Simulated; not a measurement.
## Geometry relaxation, with input and output: MgO (part 1 of 2)

- system: MgO (Fm-3m, 2 atoms in the cell)
- method: DFT, r2SCAN, PAW with the program's default frozen-core files, scalar-relativistic, no spin polarisation

The structure was built on a prototype by a generator; it need not be a known phase. It belongs to a series of runs on one base structure; here: bulk cell relaxed. Figures and captions count atoms from 1; the log counts them from 0 in places.

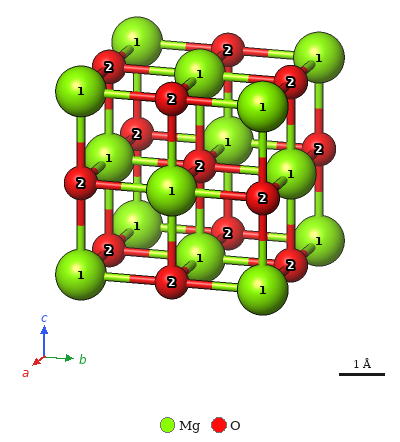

*The starting structure (ball-and-stick view of the cell 4 times as large as that of the calculation, set on its symmetry axes, seen slightly off an axis; atoms are numbered from 1 in the order of the input).*

Near neighbours in the crystal (not all of them lie inside the picture): Mg has 6 O at 2.15 Å; O has 6 Mg at 2.15 Å.

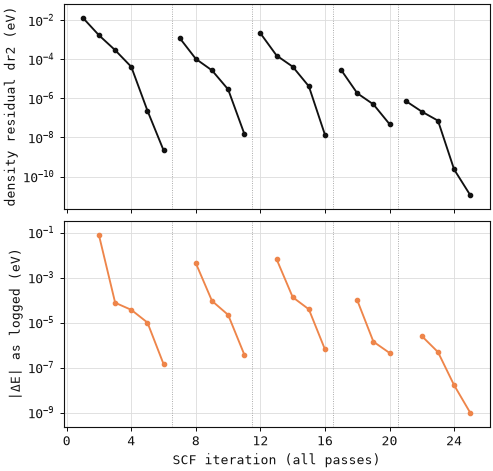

*Convergence of the self-consistent field: density residual dr2 and size of the energy change against the SCF iteration. The dotted lines part the SCF passes of the relaxation: geometry steps, rejected trials and re-solves on a re-selected basis.*

The 5 passes take 4 to 6 iterations each, 25 in all.

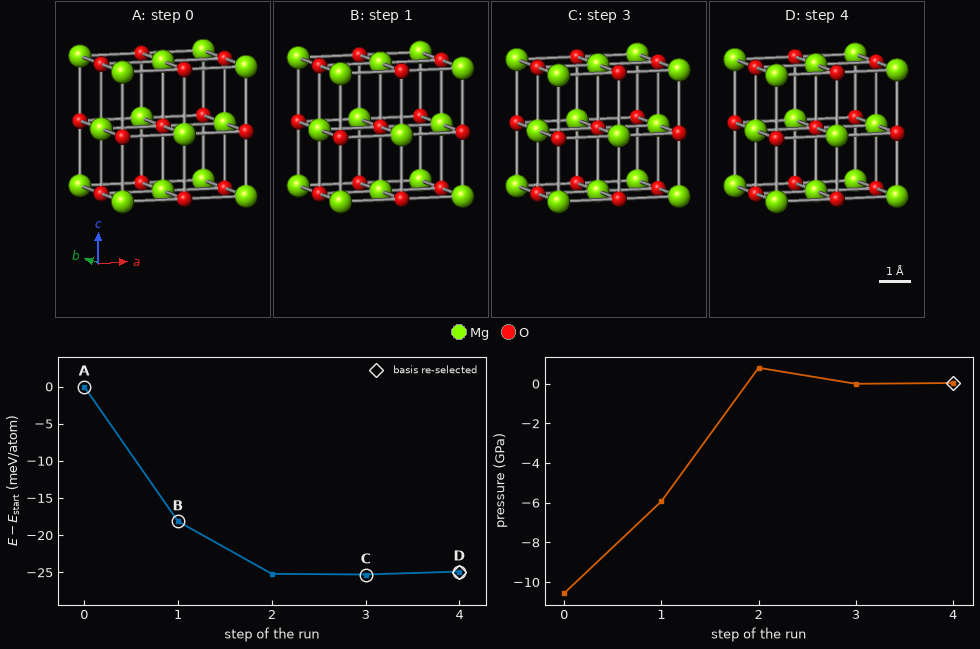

*Frames of the relaxation (ball-and-stick view of the cell 4 times as large as that of the calculation, set on its symmetry axes, seen slightly off an axis) above the curves, on which the letters mark them (the first geometry is step 0 here and step 1 in the log).*

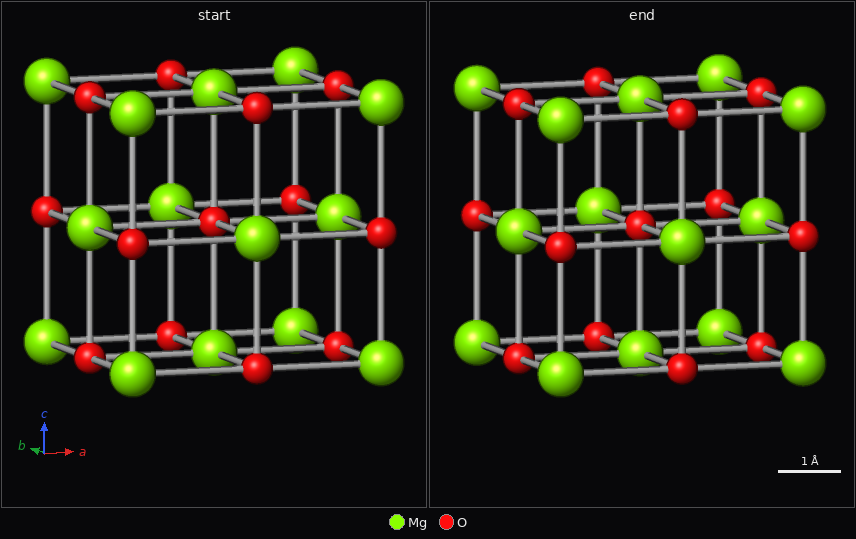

*Before (left) and after (right) the relaxation, at one scale (ball-and-stick view of the cell 4 times as large as that of the calculation, set on its symmetry axes, seen slightly off an axis).*

No atom moves by more than 0.005 Å relative to the cell. Cell: a = b = c 4.309 → 4.204 Å (−2.4 %). Volume −7.1 %. Distances before and after: Mg1–O2 2.154 → 2.102 Å. The space group stays Fm-3m (No. 225). Over 3 geometry steps the energy falls by 25.3 meV per atom. All forces vanish by symmetry, so only the cell relaxes. Pressure: −10.56 GPa at the start and 0.04 GPa at the end. A last SCF at the same geometry on a re-selected plane-wave basis shifts the energy by +0.4 meV per atom. (Atoms are counted from 1 in the order of the input.)

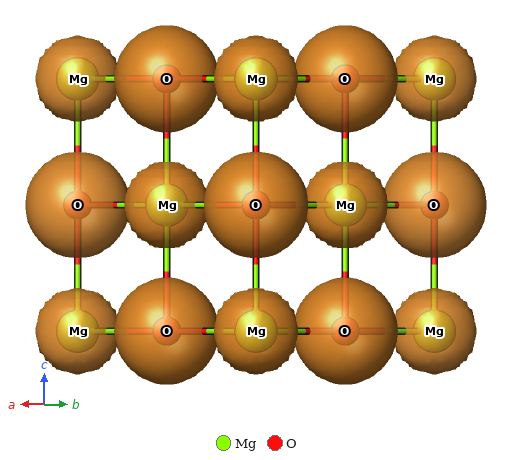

*Isosurface of the valence pseudo-density at 0.6 e/Å³ (orange), seen along [110]. Sticks mark near contacts. The outline is the cell set on symmetry axes.*

At this value the density breaks into separate islands; it holds about 80 % of the electrons treated as valence (semicore included). It is pinched off along the Mg–O (2.10 Å) contacts. On the grid the lowest density along these lines, outside the cores, is 0.28 e/Å³ (Mg–O, 2.10 Å). Core electrons are frozen (PAW), so the fields are smoothed inside the atomic spheres.

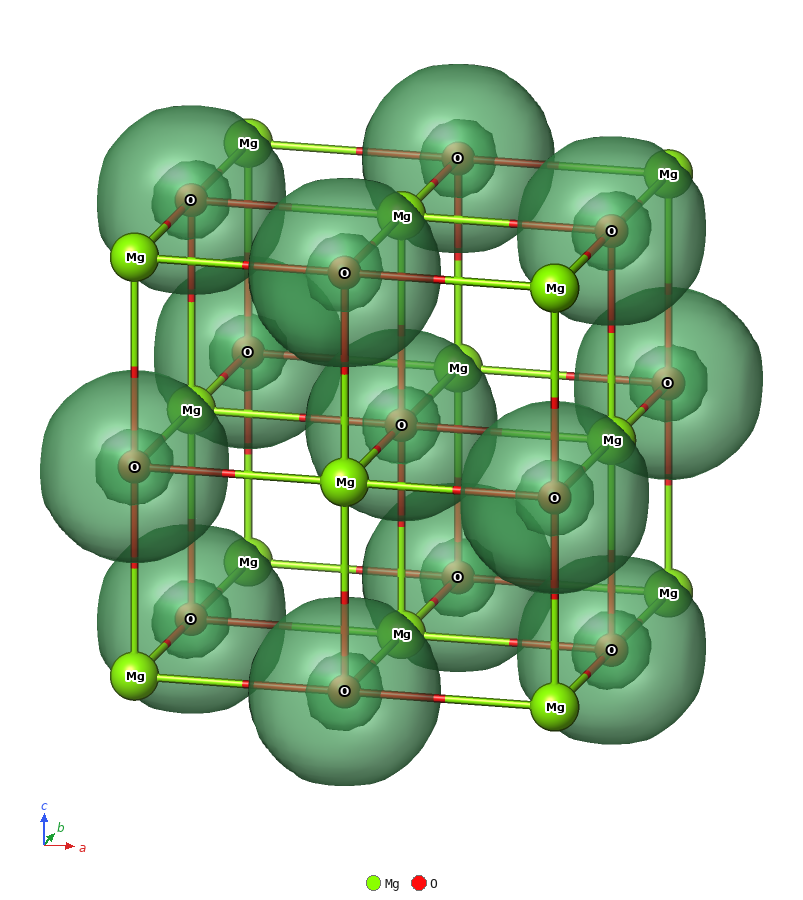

*Isosurface of the ELF at 0.7 (green), seen slightly off an axis. Core shells and regions of very low density are left out. Sticks mark near contacts. The outline is the cell set on symmetry axes.*

The input and output of the run follow.

Input file
```yaml
crystal:
  lattice:
    - [0.0, 2.15443469, 2.15443469]
    - [2.15443469, 0.0, 2.15443469]
    - [2.15443469, 2.15443469, 0.0]
  atoms:
    - { symbol: Mg, position: [0.0, 0.0, 0.0] }
    - { symbol: O, position: [0.5, 0.5, 0.5] }
kpoints:
  mp_grid: { grid: [13, 13, 13] }
scf:
  occupations: { method: fermi_dirac, width: 0.02 }
hamiltonian:
  xc: r2scan
  pseudopotentials: { kind: paw }
output:
  forces: true
  stress: true
  write_density: true
  write_potential: true
  elf: true
  volumetric_format: npy
relax:
  f_tol: 0.005
  max_steps: 40
  cell: {}
```

Launch command:
```bash
dft run input.yaml --threads 2 --pin off --max-ram 4096MiB --backend cpu --events-out ev --progress --plain --runs-dir out
```

Log
```
Engine: dft, x86_64-unknown-linux-gnu
Pseudopotentials: kind: paw
Pseudopotential: Mg, paw, valence charge 10, recommended cutoff 500 eV (meta_gga), Mg.paw
Pseudopotential: O, paw, valence charge 6, recommended cutoff 500 eV (meta_gga), O.paw
Functional definition: r2SCAN
  parameter k0 = 0.174
  parameter k1 = 0.065
  parameter a1 = 4.9479
  exchange = r2scan_x(k0 = k0, k1 = k1, a1 = a1)
  correlation = r2scan_c
Crystal: 2 atoms, lattice volume = 20.000 Å³
Basis set: ecut = 500 eV, 531 PW (Γ), exchange–correlation on 96×96×96 points (64 copies of the dense FFT grid, shifted against one another)
Bands: 12, of which v1, the nominal top of the filled ones, is band 8 counted from 1 (7 counted from 0)
Symmetry: 48 space group operations
Space group: Fm-3m (ITA 225), of the structure as read, at distance tolerance 2.7e-5 Å
k-points: 84 of 2197
Non-local potential: Mg, projectors of the file, l = 0: 3, l = 1: 2, l = 2: 1
Non-local potential: O, projectors of the file, l = 0: 2, l = 1: 2, l = 2: 1
PAW form: soft (Blöchl's): semilocal exchange-correlation on the pseudo side does not see the compensation charge
PAW frozen core: Mg, regenerated for the run's functional (the file was generated under x = pbe(κ = 0.804, μ = 0.2195149727645171), c = pbe(β = 0.06672455060314922))
PAW frozen core: O, regenerated for the run's functional (the file was generated under x = pbe(κ = 0.804, μ = 0.2195149727645171), c = pbe(β = 0.06672455060314922))
PAW one-centre angular grid: Mg, 302 points (default); XC on 224 Gauss nodes
PAW one-centre angular grid: O, 302 points (default); XC on 160 Gauss nodes
Initial density: superposition of atomic densities (neutral atoms: chi_scale 0, normalization atom), corrected by the library's trained network
Initial wavefunctions: pseudopotential atomic-orbital guess
Functional: x = r2scan, c = r2scan; τ floored in thin density (d = 2e-4 eV/Å³)
SCF iter   1: F=—  HF=-2498.210674 eV  |F-HF|=—  |Δ(HF+E_count)|=         —  Δρ=1.01e-2  dr2=1.34e-2  dr2_τ=6.12e-2  ethr=1.77e-3  ⟨swp⟩=6.0  Hψ=6020  notcnv=0
preconditioner: auto → none  [insulator: Δε(μ)=4.916 eV  Ē_g=19.217 eV  σ=0.020 eV  W_gap=1.00  n_scr=8 (ndim 8)  ℏωp=23.5 eV  f_vac=0.000  D(μ)=0.00/eV (n_scr^D=0)  ε∞_Penn≈2.5]
SCF iter   2: F=—  HF=-2498.285199 eV  |F-HF|=—  |Δ(HF+E_count)|=   7.45e-2  Δρ=5.00e-3  dr2=1.70e-3  dr2_τ=3.84e-4  ethr=8.36e-5  ⟨swp⟩=3.0  Hψ=2828  notcnv=0
SCF iter   3: F=—  HF=-2498.285274 eV  |F-HF|=—  |Δ(HF+E_count)|=   7.59e-5  Δρ=1.29e-3  dr2=2.95e-4  dr2_τ=3.56e-5  ethr=1.06e-5  ⟨swp⟩=3.0  Hψ=2016  notcnv=0
SCF iter   4: F=—  HF=-2498.285238 eV  |F-HF|=—  |Δ(HF+E_count)|=   3.67e-5  Δρ=5.76e-4  dr2=4.13e-5  dr2_τ=5.86e-6  ethr=1.84e-6  ⟨swp⟩=2.0  Hψ=1310  notcnv=0
SCF iter   5: F=—  HF=-2498.285228 eV  |F-HF|=—  |Δ(HF+E_count)|=   1.00e-5  Δρ=5.33e-5  dr2=2.36e-7  dr2_τ=4.95e-8  ethr=2.58e-7  ⟨swp⟩=2.0  Hψ=1228  notcnv=0
SCF iter   6: F=-2498.285228 eV  HF=-2498.285228 eV  |F-HF|=2.94e-10  |Δ(HF+E_count)|=   1.42e-7  Δρ=7.10e-6  dr2=2.19e-9  dr2_τ=1.01e-9  ethr=6.25e-10  ⟨swp⟩=7.8  Hψ=5142  notcnv=0
SCF 1 converged in 6 iterations: F = -2498.285228 eV  dr2 = 2.19e-9
  greatest PAW one-centre occupation: 1.000 electrons in one spin orbital (limit 2), on the Mg atom at site 0 (counted from 0), in its partial waves of l = 0
relax step   1: F+E_penalty+E_count = -2498.28522790 eV  Δ(F+E_penalty+E_count) = +0.000e0 eV  max|allowed force component| = 9.647e-30 eV/Å  Δτ_max = 0.0000 Å  P = -10.561 GPa  Ω = 20.000 Å³  (6 SCF iters, dr2 threshold 1.00e-7 eV, accepted)
Crystal: 2 atoms, lattice volume = 19.307 Å³
Initial density: handed on by an earlier stage of this run
Initial wavefunctions: those handed on with the density
iter 1 solved again at ethr=7.54e-6 eV; its pass at ethr=3.10e-3 eV (dr2=1.21e-3 eV) is discarded
SCF iter   1: F=—  HF=-2498.317070 eV  |F-HF|=—  |Δ(HF+E_count)|=         —  Δρ=2.85e-3  dr2=1.23e-3  dr2_τ=7.32e-3  ethr=7.54e-6  ⟨swp⟩=1.1  Hψ=7413  notcnv=0
preconditioner: auto → none  [insulator: Δε(μ)=5.293 eV  Ē_g=19.534 eV  σ=0.020 eV  W_gap=1.00  n_scr=8 (ndim 8)  ℏωp=23.9 eV  f_vac=0.000  D(μ)=0.00/eV (n_scr^D=0)  ε∞_Penn≈2.5]
SCF iter   2: F=—  HF=-2498.321388 eV  |F-HF|=—  |Δ(HF+E_count)|=   4.32e-3  Δρ=1.03e-3  dr2=1.05e-4  dr2_τ=3.88e-5  ethr=7.54e-6  ⟨swp⟩=2.9  Hψ=2007  notcnv=0
SCF iter   3: F=—  HF=-2498.321479 eV  |F-HF|=—  |Δ(HF+E_count)|=   9.14e-5  Δρ=4.62e-4  dr2=2.72e-5  dr2_τ=3.62e-6  ethr=6.57e-7  ⟨swp⟩=2.3  Hψ=1659  notcnv=0
SCF iter   4: F=—  HF=-2498.321501 eV  |F-HF|=—  |Δ(HF+E_count)|=   2.19e-5  Δρ=1.55e-4  dr2=2.88e-6  dr2_τ=3.86e-7  ethr=1.70e-7  ⟨swp⟩=2.0  Hψ=1344  notcnv=0
SCF iter   5: F=-2498.321501 eV  HF=-2498.321500 eV  |F-HF|=1.01e-8  |Δ(HF+E_count)|=   3.78e-7  Δρ=1.16e-5  dr2=1.55e-8  dr2_τ=3.33e-9  ethr=1.25e-9  ⟨swp⟩=6.8  Hψ=5659  notcnv=0
SCF 2 converged in 5 iterations: F = -2498.321501 eV  dr2 = 1.55e-8
relax step   2: F+E_penalty+E_count = -2498.32150050 eV  Δ(F+E_penalty+E_count) = -3.627e-2 eV  max|allowed force component| = 3.312e-30 eV/Å  Δτ_max = 0.0000 Å  P = -5.928 GPa  Ω = 19.307 Å³  energy of the carried Pulay correction = +3.005e-4 eV  (5 SCF iters, dr2 threshold 2.00e-7 eV, accepted)
Crystal: 2 atoms, lattice volume = 18.488 Å³
Basis set: ecut = 500 eV, 459 PW (Γ), exchange–correlation on 96×96×96 points (64 copies of the dense FFT grid, shifted against one another)
iter 1 solved again at ethr=1.35e-5 eV; its pass at ethr=3.10e-3 eV (dr2=2.16e-3 eV) is discarded
```

Timing: the run behind this (2 atoms in its input) needed 3.9 s of wall time on 2 threads of Intel Xeon 6975P-C (Granite Rapids), with a peak memory of 0.42 GiB. The host was shared with other jobs. The program was a development build.
